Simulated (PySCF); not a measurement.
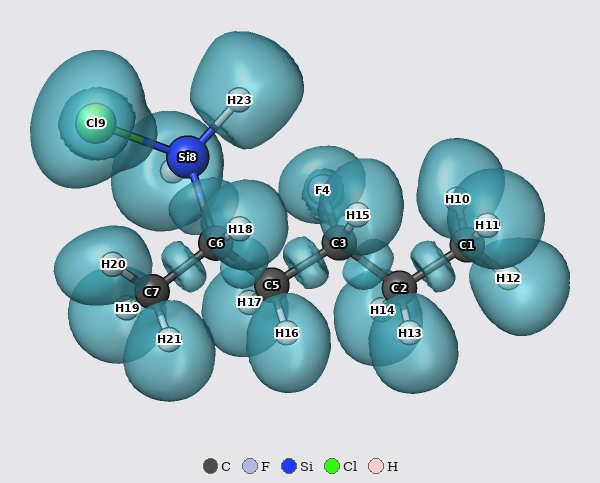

Figure. C6H14ClFSi. Isosurface of the ELF at 0.75 (cyan), seen at a tilt. Only the valence region is drawn (cores and ρ < 0.01 e/Å³ removed).

Geometry: GFN2-xTB.

Computed with PBE0/pcSseg-1, SCF density, gas phase, non-relativistic (PySCF 2.14.0).

```yaml
atoms:
  - { symbol: C, position_ang: [3.2324, 1.0417, 0.7329] }
  - { symbol: C, position_ang: [2.3281, 0.2156, -0.1750] }
  - { symbol: C, position_ang: [0.8700, 0.2720, 0.2746] }
  - { symbol: F, position_ang: [0.4331, 1.5889, 0.1718] }
  - { symbol: C, position_ang: [-0.0538, -0.6010, -0.5628] }
  - { symbol: C, position_ang: [-1.4671, -0.7237, 0.0133] }
  - { symbol: C, position_ang: [-2.2835, -1.6672, -0.8719] }
  - { symbol: Si, position_ang: [-2.3272, 0.9781, 0.2236] }
  - { symbol: Cl, position_ang: [-4.3105, 0.6321, 0.4690] }
  - { symbol: H, position_ang: [2.8895, 2.0727, 0.7642] }
  - { symbol: H, position_ang: [3.2242, 0.6437, 1.7454] }
  - { symbol: H, position_ang: [4.2547, 1.0271, 0.3638] }
  - { symbol: H, position_ang: [2.6500, -0.8267, -0.1756] }
  - { symbol: H, position_ang: [2.3879, 0.5940, -1.1973] }
  - { symbol: H, position_ang: [0.7835, 0.0207, 1.3399] }
  - { symbol: H, position_ang: [0.3932, -1.5955, -0.6391] }
  - { symbol: H, position_ang: [-0.1030, -0.1789, -1.5690] }
  - { symbol: H, position_ang: [-1.3772, -1.1913, 1.0016] }
  - { symbol: H, position_ang: [-2.3957, -1.2537, -1.8723] }
  - { symbol: H, position_ang: [-3.2751, -1.8259, -0.4563] }
  - { symbol: H, position_ang: [-1.7896, -2.6347, -0.9583] }
  - { symbol: H, position_ang: [-2.1751, 1.7840, -0.9829] }
  - { symbol: H, position_ang: [-1.8936, 1.6551, 1.4396] }
```

> What do the ELF domains correspond to?

At this value the surface marks out five regions between bonded C–C atoms (shared pairs), one region between bonded C–Si atoms (shared pairs), 14 regions around hydrogen nuclei, one region on Cl in which the atom's valence shell and bonds are merged and one region on F in which the atom's valence shell and bonds are merged.

Values along some short contacts:
C–F (1.39 Å): the ELF peaks at about 0.85 between the atoms, as expected for a shared but strongly polarised pair. C–C (1.52 Å): the ELF peaks at about 0.95 between the atoms (a shared electron pair).

Cost: the PBE0/pcSseg-1 NMR shielding run behind this (23 atoms in its input) took 2 min (wall time) on one thread of Arm Neoverse N1, with a peak memory of 1.1 GiB. The host was shared with other jobs, which can slow a run.
